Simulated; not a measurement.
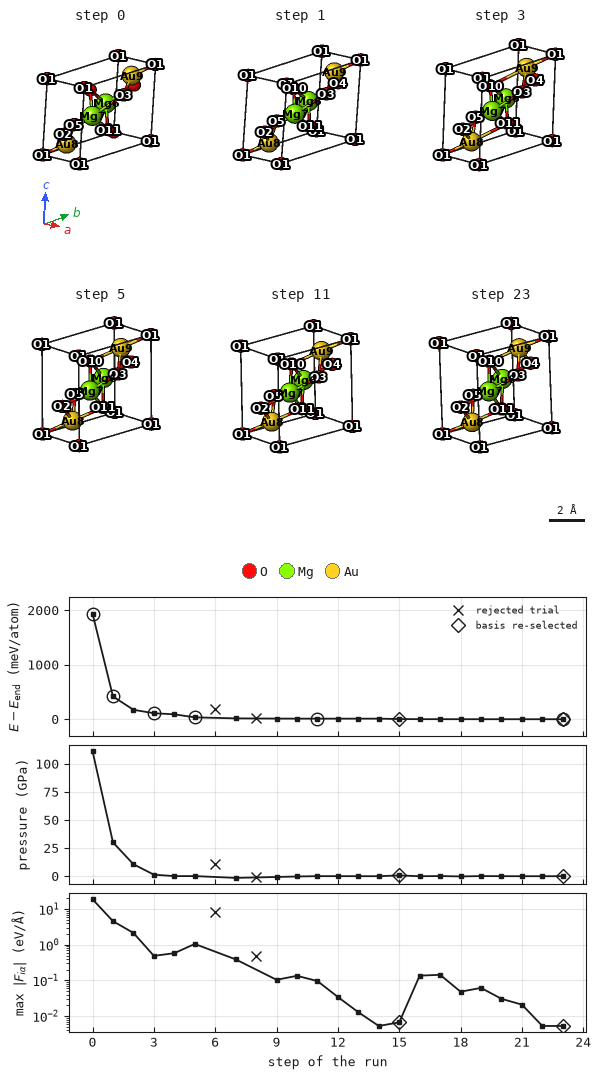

Frames of a relaxation of solid Mg2Au2O7 (a generated structure, set up in C2/m), marked on the history of the run. A ball-and-stick model of the cell of the calculation, seen slightly off an axis.

The start is a swapped structure.

The calculation used an electronic-structure code, DFT, PAW plane waves, r2SCAN. Settings: plane-wave cutoff 500 eV; k-point mesh 4 × 4 × 4; occupations fermi dirac; smearing width 0.0174 eV; no spin polarisation; cell and atoms relaxed; at most 60 steps.

Describe the path.

The largest moves relative to the cell, 0.37 Å, are those of O2, O3, O4, O5, Au8 and Au9. O4 goes along [−1 1 −2]. By element the largest moves are O 0.37 Å, Au 0.37 Å, Mg 0.01 Å. The drawn cell changes as follows: a = b 5.342 → 5.376 Å (+0.6 %), c 4.581 → 5.439 Å (+18.7 %), α 81.4° → 87.4°, β 81.4° → 87.4°, γ 103.8° → 104.3°; the volume changes by +23.4 %. Among the contacts that change: Au8–O11 2.673 → 1.990 Å, Au8–O10 1.696 → 2.141 Å, O2–Au8 1.572 → 2.010 Å, O1–Au8 1.616 → 1.934 Å. New near contacts form: Au8–O11 (2.67 → 1.99 Å), Au9–O10 (2.67 → 1.99 Å). Bond angles that change, for instance: Mg6–O5–Au8 121.3° → 103.1°, O2–Au8–O10 110.2° → 126.1°, O1–Au8–O2 109.9° → 96.6°. The space group stays C2/m (No. 12). Over 19 accepted moves (23 points after the start) the energy falls by 1939 meV per atom. Largest force component: 19 eV/Å at the start, 0.0053 eV/Å at the end. Pressure: 111.34 GPa at the start and 0.01 GPa at the end. The line search rejected the trial steps at points 6, 8 of the run, counted from 0. At 2 points the geometry stayed and the basis and grid were re-selected for the new cell (energy shift of 7.3 meV per atom at most each time). The run took roughly 11 core-minutes on a shared host. Energy changes below include the shifts from bases selected anew. From step 0 to 1: O atoms move most (0.17 Å), volume +11.9 %, energy −1521 meV per atom. From step 1 to 3: Au atoms move most (0.21 Å), volume +9.1 %, energy −308 meV per atom. From step 3 to 5: O atoms move most (0.29 Å), volume +1.4 %, energy −75.5 meV per atom. From step 5 to 11: O atoms move most (0.11 Å), volume −0.4 %, energy −24.1 meV per atom. From step 11 to 23: O atoms move most (0.05 Å), volume +0.1 %, energy −10.4 meV per atom.

| step | E − E(0), meV/atom | largest force component, eV/Å | pressure, GPa | volume, Å³/atom | note |
| --- | --- | --- | --- | --- | --- |
| 0 | 0.00 | 18.9428 | 111.34 | 11.194 |  |
| 1 | -1521.49 | 4.6037 | 30.07 | 12.521 |  |
| 2 | -1765.98 | 2.1547 | 10.65 | 13.239 |  |
| 3 | -1829.11 | 0.4899 | 1.36 | 13.658 |  |
| 4 | -1849.26 | 0.5828 | 0.09 | 13.772 |  |
| 5 | -1904.60 | 1.0575 | 0.10 | 13.850 |  |
| 6 | -1751.04 | 8.4783 | 11.26 | 13.698 | rejected |
| 7 | -1923.71 | 0.3902 | -1.50 | 14.020 |  |
| 8 | -1922.35 | 0.4964 | -0.33 | 13.806 | rejected |
| 9 | -1927.42 | 0.1043 | -0.69 | 13.884 |  |
| 10 | -1928.61 | 0.1350 | -0.25 | 13.816 |  |
| 11 | -1928.72 | 0.0961 | 0.05 | 13.794 |  |
| 12 | -1928.83 | 0.0343 | 0.05 | 13.793 |  |
| 13 | -1928.84 | 0.0128 | 0.01 | 13.797 |  |
| 14 | -1928.84 | 0.0053 | 0.00 | 13.799 |  |
| 15 | -1936.11 | 0.0067 | 0.68 | 13.799 | same geometry, new basis |
| 16 | -1938.16 | 0.1365 | -0.02 | 13.890 |  |
| 17 | -1938.53 | 0.1441 | 0.14 | 13.876 |  |
| 18 | -1938.92 | 0.0483 | -0.21 | 13.876 |  |
| 19 | -1939.08 | 0.0618 | 0.11 | 13.796 |  |
| 20 | -1939.13 | 0.0305 | 0.03 | 13.790 |  |
| 21 | -1939.14 | 0.0210 | -0.02 | 13.809 |  |
| 22 | -1939.14 | 0.0053 | 0.00 | 13.809 |  |
| 23 | -1939.15 | 0.0053 | 0.01 | 13.809 | same geometry, new basis |
